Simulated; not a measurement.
**AlH5S: nudged elastic band**

The run: nudged elastic band of AlH5S. Method and program: RKS PBE0-D4/cc-pVDZ.

It belongs to a series of runs on one base structure; here: band between the two ends.

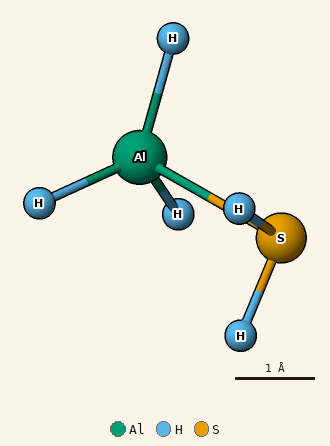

**Figure 1.** The starting structure (ball-and-stick view, seen at a tilt). Sticks mark near contacts.

## The input
```yaml
crystal:
  periodic: [false, false, false]
  atoms:
    - { symbol: Al, position_ang: [-0.048647, 0.072919, -0.010086] }
    - { symbol: H, position_ang: [-0.582927, 0.534494, 1.431892] }
    - { symbol: H, position_ang: [1.511241, 0.243168, -0.340707] }
    - { symbol: H, position_ang: [-1.100713, -0.050015, -1.213978] }
    - { symbol: S, position_ang: [0.085161, -2.462347, 0.470524] }
    - { symbol: H, position_ang: [-1.118197, -2.597415, 1.083306] }
    - { symbol: H, position_ang: [0.753683, -2.383804, 1.648549] }
basis:
  gaussian: { orbitals: cc-pVDZ }
hamiltonian:
  xc: pbe0
  dispersion: d4
neb:
  order_check: false
  images: 5
  f_tol: 0.03
  max_iterations: 60
  final_atoms:
    - { symbol: Al, position_ang: [0.10836497, -0.69494791, -0.26952064] }
    - { symbol: H, position_ang: [0.05970288, 0.33964407, 1.93046974] }
    - { symbol: H, position_ang: [1.50236169, 0.03812416, -0.46592818] }
    - { symbol: H, position_ang: [-1.31249146, -0.0236084, -0.50607472] }
    - { symbol: S, position_ang: [0.20015113, -2.86768323, 0.1452622] }
    - { symbol: H, position_ang: [-1.14689543, -3.02343099, 0.14660506] }
    - { symbol: H, position_ang: [0.08840722, -0.4110977, 2.08868655] }
  initial_path:
    images:
      - { positions_ang: [[-0.048647, 0.072919, -0.010086], [-0.582927, 0.534494, 1.431892], [1.511241, 0.243168, -0.340707], [-1.100713, -0.050015, -1.213978], [0.085161, -2.462347, 0.470524], [-1.118197, -2.597415, 1.083306], [0.753683, -2.383804, 1.648549]] }
      - { positions_ang: [[-0.00893322, 0.04018541, -0.01852349], [-0.38374678, 0.37473316, 1.57862343], [1.48790224, 0.11585301, -0.48429848], [-1.15200708, -0.02585324, -1.0950724], [0.05868767, -2.44761925, 0.60433108], [-1.00360496, -2.80400573, 0.73139783], [0.50130312, -1.89629336, 1.75304202]] }
      - { positions_ang: [[0.03078057, 0.00745183, -0.02696099], [-0.18456656, 0.21497232, 1.72535487], [1.46456347, -0.01146197, -0.62788996], [-1.20330115, -0.00169148, -0.9761668], [0.03221434, -2.4328915, 0.73813817], [-0.88901292, -3.01059647, 0.37948967], [0.24892325, -1.40878272, 1.85753504]] }
      - { positions_ang: [[0.07049435, -0.02528176, -0.03539848], [0.01461367, 0.05521148, 1.8720863], [1.44122471, -0.13877696, -0.77148144], [-1.25459523, 0.02247028, -0.8572612], [0.00574101, -2.41816374, 0.87194525], [-0.77442089, -3.2171872, 0.0275815], [-0.00345663, -0.92127209, 1.96202806]] }
      - { positions_ang: [[0.08311789, -0.24850381, -0.1134392], [0.02964341, 0.15002234, 1.89154745], [1.4616037, -0.07980992, -0.66963035], [-1.27389397, 0.00711072, -0.74019904], [0.07054439, -2.56800357, 0.62971757], [-0.89857907, -3.1526018, 0.06725602], [0.02716465, -0.75121396, 2.00424756]] }
      - { positions_ang: [[0.09574143, -0.47172586, -0.19147992], [0.04467314, 0.24483321, 1.9110086], [1.48198269, -0.02084288, -0.56777927], [-1.29319272, -0.00824884, -0.62313688], [0.13534776, -2.7178434, 0.38748988], [-1.02273725, -3.08801639, 0.10693054], [0.05778594, -0.58115583, 2.04646705]] }
      - { positions_ang: [[0.10836497, -0.69494791, -0.26952064], [0.05970288, 0.33964407, 1.93046974], [1.50236169, 0.03812416, -0.46592818], [-1.31249146, -0.0236084, -0.50607472], [0.20015113, -2.86768323, 0.1452622], [-1.14689543, -3.02343099, 0.14660506], [0.08840722, -0.4110977, 2.08868655]] }
```

Run on 1 thread of Arm Neoverse V1, 24 GiB of memory available, shared host.

Launch command:
```bash
dft run input.yaml --threads 1 --pin off --max-ram 2048MiB --backend cpu --events-out ev --progress --plain --runs-dir out
```

## The program's output
```
Engine: dft, aarch64-unknown-linux-gnu
Functional definition: PBE0
  parameter a = 0.25
  parameter kappa = 0.804
  parameter beta = 0.06672455060314922
  exchange = (1 - a)*pbe_x(kappa = kappa, mu = beta*pi^2/3) + a*exact_x
  correlation = pbe_c(beta = beta)
679 factors; integrals over basis functions are off by at most 3.8e-4 eV
mean field evaluation 1: about -17505.5607 eV, gradient 1.1e1 eV
mean field evaluation 2: about -17506.0725 eV, gradient 3.8e0 eV
mean field evaluation 4: about -17506.1308 eV, gradient 1.5e-1 eV
mean field evaluation 8: about -17506.1420 eV, gradient 1.3e-3 eV
mean field -17506.14198866 eV, -643.3388519939 hartree, gradient 8.6e-6 eV, S^2 0.000000; 0 other end points of the search recorded, 0 dependent functions left out
the calculation of the forces begins
reference -17506.14202008 eV, -643.3388531489 hartree; 17, 17 occupied and 44, 44 virtual orbitals, 679 factors
679 factors; integrals over basis functions are off by at most 1.4e-3 eV
mean field evaluation 16: about -17506.5729 eV, gradient 1.8e0 eV
mean field -17506.59624295 eV, -643.3555455313 hartree, gradient 6.8e-5 eV, S^2 0.000000; 0 other end points of the search recorded, 0 dependent functions left out
[... from here on the field's lines of each further geometry are left out, up to the last ...]
NEB iter   1: max|band force component| = 1.142e1 eV/Å  barrier→ = 2.4410 eV  barrier← = 2.8950 eV  Δτ_max = 0.2000 Å  (154 SCF iters)
NEB iter   2: max|band force component| = 4.346e0 eV/Å  barrier→ = 0.9517 eV  barrier← = 1.4057 eV  Δτ_max = 0.2000 Å  (124 SCF iters)
NEB iter   3: max|band force component| = 1.583e0 eV/Å  barrier→ = 0.6638 eV  barrier← = 1.1178 eV  Δτ_max = 0.2000 Å  (124 SCF iters)
NEB iter   4: max|band force component| = 1.420e0 eV/Å  barrier→ = 0.7015 eV  barrier← = 1.1555 eV  Δτ_max = 0.1990 Å  (124 SCF iters)
NEB iter   5: max|band force component| = 1.053e0 eV/Å  barrier→ = 0.6313 eV  barrier← = 1.0853 eV  Δτ_max = 0.1980 Å  (124 SCF iters)
NEB iter   6: max|band force component| = 6.231e-1 eV/Å  barrier→ = 0.3978 eV  barrier← = 0.8519 eV  Δτ_max = 0.0984 Å  (123 SCF iters)
NEB iter   7: max|band force component| = 4.595e-1 eV/Å  barrier→ = 0.3115 eV  barrier← = 0.7655 eV  CI = image 3  Δτ_max = 0.0985 Å  (120 SCF iters)
NEB iter   8: max|band force component| = 4.696e-1 eV/Å  barrier→ = 0.3842 eV  barrier← = 0.8382 eV  CI = image 3  Δτ_max = 0.0986 Å  (121 SCF iters)
NEB iter   9: max|band force component| = 3.165e-1 eV/Å  barrier→ = 0.4374 eV  barrier← = 0.8915 eV  CI = image 3  Δτ_max = 0.1004 Å  (117 SCF iters)
NEB iter  10: max|band force component| = 2.591e-1 eV/Å  barrier→ = 0.4836 eV  barrier← = 0.9376 eV  CI = image 3  Δτ_max = 0.0485 Å  (117 SCF iters)
NEB iter  11: max|band force component| = 1.186e-1 eV/Å  barrier→ = 0.4744 eV  barrier← = 0.9284 eV  CI = image 3  Δτ_max = 0.0283 Å  (110 SCF iters)
NEB iter  12: max|band force component| = 7.808e-2 eV/Å  barrier→ = 0.4736 eV  barrier← = 0.9276 eV  CI = image 3  Δτ_max = 0.0103 Å  (105 SCF iters)
the calculation of the forces begins
reference -17506.54856106 eV, -643.3537932541 hartree; 17, 17 occupied and 44, 44 virtual orbitals, 679 factors
681 factors; integrals over basis functions are off by at most 1.0e-3 eV
mean field evaluation 544: about -17505.6655 eV, gradient 2.7e-3 eV
mean field -17505.66545637 eV, -643.3213397554 hartree, gradient 1.9e-5 eV, S^2 0.000000; 1 other end points of the search recorded, 0 dependent functions left out
the calculation of the forces begins
reference -17505.66548603 eV, -643.3213408454 hartree; 17, 17 occupied and 44, 44 virtual orbitals, 681 factors
NEB iter  13: max|band force component| = 1.426e-2 eV/Å  barrier→ = 0.4728 eV  barrier← = 0.9268 eV  CI = image 3  Δτ_max = 0.0000 Å  (210 SCF iters)
```

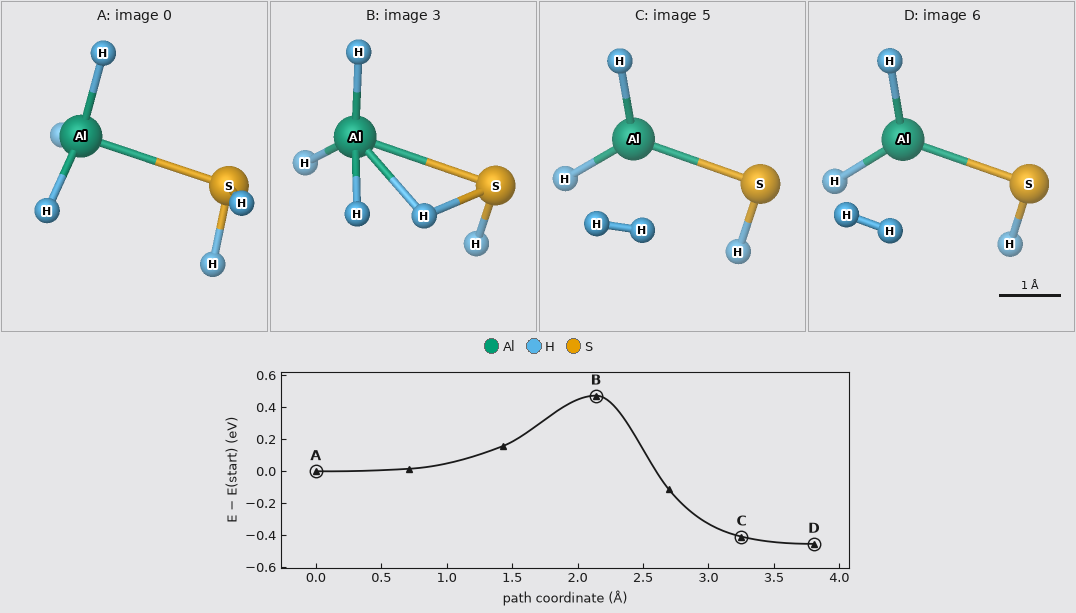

**Figure 2.** Images of the last band (counted from 0; ball-and-stick, seen at a tilt) above the energy along the path; the line is a cubic interpolation that uses the forces. The highest image is number 3, 0.473 eV above the start and 0.927 eV above the end (the climbing image); the end lies 0.454 eV below the start. The path is 3.81 Å long. The band converged in 13 iterations.

```
Total energy: -17505.75808151 eV, -643.3247436666 hartree
Atom 0 at     0.098395    -0.233150    -0.079331 Å, force     0.010078    -0.003731     0.001004 eV/Å
Atom 1 at    -0.119590    -0.062370     1.616406 Å, force    -0.004569    -0.007892    -0.005703 eV/Å
Atom 2 at     1.564701     0.227076    -0.474124 Å, force    -0.003982     0.002170    -0.001635 eV/Å
Atom 3 at    -1.271661    -0.026253    -0.854641 Å, force    -0.002187     0.003332     0.004672 eV/Å
Atom 4 at     0.266215    -2.560905     0.693441 Å, force    -0.013911     0.006358     0.012724 eV/Å
Atom 5 at    -1.073054    -2.767240     0.635080 Å, force     0.004350    -0.006125    -0.008187 eV/Å
Atom 6 at     0.034595    -1.220160     1.532670 Å, force     0.010221     0.005888    -0.002875 eV/Å
Dipole moment:    -0.201014    -0.104364     0.097107 e Å
this run last wrote the band of iteration 13 to [file]
```

## The last band as extended XYZ (Å, eV, eV/Å)
```
7
Properties=species:S:1:pos:R:3:forces:R:3 image=0 energy=-17506.23086
Al   -0.0486    0.0729   -0.0101   -0.0046  -0.0065   0.0058
H    -0.5829    0.5345    1.4319    0.0008   0.0048   0.0017
H     1.5112    0.2432   -0.3407    0.0023   0.0008  -0.0021
H    -1.1007   -0.0500   -1.2140    0.0003  -0.0008  -0.0011
S     0.0852   -2.4623    0.4705   -0.0127  -0.0038   0.0273
H    -1.1182   -2.5974    1.0833    0.0282   0.0057  -0.0137
H     0.7537   -2.3838    1.6485   -0.0144  -0.0001  -0.0179
7
Properties=species:S:1:pos:R:3:forces:R:3 image=1 energy=-17506.21541
Al    0.0059    0.0574   -0.0139   -0.0045   0.0059   0.0019
H    -0.3479    0.5326    1.4791   -0.0133   0.0240  -0.0084
H     1.5020    0.2673   -0.5471    0.0001   0.0015   0.0026
H    -1.1932   -0.1180   -1.0645    0.0057  -0.0016  -0.0110
S     0.2271   -2.4592    0.5798   -0.0059   0.0062  -0.0084
H    -1.0987   -2.6969    0.7330   -0.0058   0.0086   0.0107
H     0.4044   -2.2263    1.9030    0.0236  -0.0446   0.0126
7
Properties=species:S:1:pos:R:3:forces:R:3 image=2 energy=-17506.07385
Al    0.0681   -0.0305   -0.0198   -0.0193   0.0961   0.0272
H    -0.1786    0.2781    1.5477   -0.0227   0.1624  -0.0299
H     1.5489    0.2108   -0.5687   -0.0072  -0.0084  -0.0473
H    -1.2233   -0.0659   -0.9618    0.0215  -0.0114  -0.0446
S     0.2546   -2.5389    0.6832   -0.0061   0.0063  -0.0067
H    -1.0796   -2.7721    0.6209   -0.0052  -0.0007  -0.0105
H     0.1095   -1.7245    1.7681    0.0390  -0.2443   0.1119
7
Properties=species:S:1:pos:R:3:forces:R:3 image=3 energy=-17505.75805
Al    0.0984   -0.2331   -0.0793    0.0101  -0.0037   0.0010
H    -0.1196   -0.0624    1.6164   -0.0046  -0.0079  -0.0057
H     1.5647    0.2271   -0.4741   -0.0040   0.0022  -0.0016
H    -1.2717   -0.0263   -0.8546   -0.0022   0.0033   0.0047
S     0.2662   -2.5609    0.6934   -0.0139   0.0064   0.0127
H    -1.0731   -2.7672    0.6351    0.0043  -0.0061  -0.0082
H     0.0346   -1.2202    1.5327    0.0102   0.0059  -0.0029
7
Properties=species:S:1:pos:R:3:forces:R:3 image=4 energy=-17506.34437
Al    0.1305   -0.4802   -0.2074    0.0653  -0.5036  -0.2730
H    -0.0928   -0.0839    1.7459   -0.0115  -0.0028   0.2256
H     1.5353    0.2261   -0.4383   -0.0516   0.0010   0.0937
H    -1.2758    0.0305   -0.7483    0.0224   0.0411   0.1323
S     0.2660   -2.6665    0.4478    0.0278  -0.2000  -0.4141
H    -1.0787   -2.7807    0.5965    0.0241  -0.0410  -0.0540
H     0.0150   -0.8882    1.6734   -0.0764   0.7053   0.2895
7
Properties=species:S:1:pos:R:3:forces:R:3 image=5 energy=-17506.63966
Al    0.1355   -0.6177   -0.2797    0.0042  -0.0529  -0.0280
H    -0.0592    0.1212    1.8754   -0.0012   0.0799   0.0446
H     1.5244    0.1311   -0.4638   -0.0042  -0.0301  -0.0030
H    -1.2780    0.0289   -0.6171    0.0023  -0.0122   0.0366
S     0.2385   -2.7816    0.2333   -0.0015  -0.0406  -0.0705
H    -1.1003   -2.8794    0.4299    0.0011  -0.0421  -0.0616
H     0.0388   -0.6454    1.8916   -0.0005   0.0980   0.0818
7
Properties=species:S:1:pos:R:3:forces:R:3 image=6 energy=-17506.68488
Al    0.1084   -0.6949   -0.2695    0.0013   0.0065   0.0047
H     0.0597    0.3396    1.9305   -0.0023   0.0016  -0.0001
H     1.5024    0.0381   -0.4659    0.0044  -0.0011  -0.0029
H    -1.3125   -0.0236   -0.5061   -0.0047   0.0015  -0.0023
S     0.2002   -2.8677    0.1453   -0.0014  -0.0054  -0.0011
H    -1.1469   -3.0234    0.1466    0.0017  -0.0010   0.0013
H     0.0884   -0.4111    2.0887    0.0010  -0.0021   0.0004
```

## Summary

- outcome: converged
- highest image above the start: 0.473 eV
- highest image above the end: 0.927 eV
- wall time: 2.1 min
- peak memory: 0.12 GiB

## Remarks

Whether the highest image is a saddle point, and of what order, was not checked.
